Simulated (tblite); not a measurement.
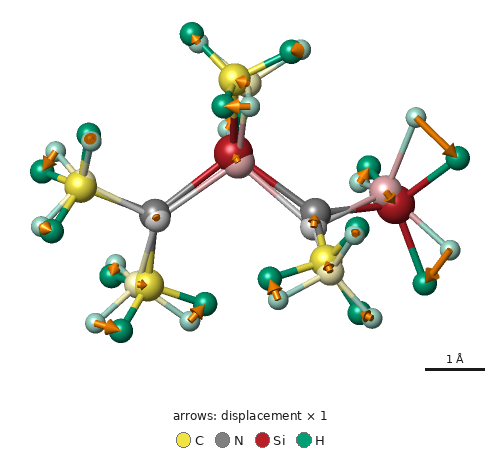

This is a relaxation of C4H16N2Si2. The starting structure is drawn faded, the final one solid; orange arrows show the displacements, at their true length. The two geometries are superimposed by the best rigid fit.

The picture is a ball-and-stick view, seen at a tilt.

Method: GFN2-xTB geometry optimisation, gas phase in tblite 0.8.0. 

### Describe the change and its energy.

An H atom moves most after the best rigid fit: 1.00 Å. Largest moves by element: H 1.00 Å, Si 0.29 Å, C 0.28 Å, N 0.24 Å. Some distances before and after: Si–Si 2.750 → 3.085 Å, C–Si 1.837 → 1.898 Å, C–N 1.476 → 1.441 Å, N–Si 1.714 → 1.745 Å. Among the angles between lasting bonds that change: Si–N–Si 107.0° → 125.4°, N–Si–H 105.8° → 115.7°, N–Si–H 112.2° → 105.3°. Among other motions, groups turn about N–Si by about 25°. The energy falls by 10.8 kcal/mol in 129 geometry steps. Cost: 2.4 s on 1 thread of Arm Neoverse N1, with other jobs on the host.
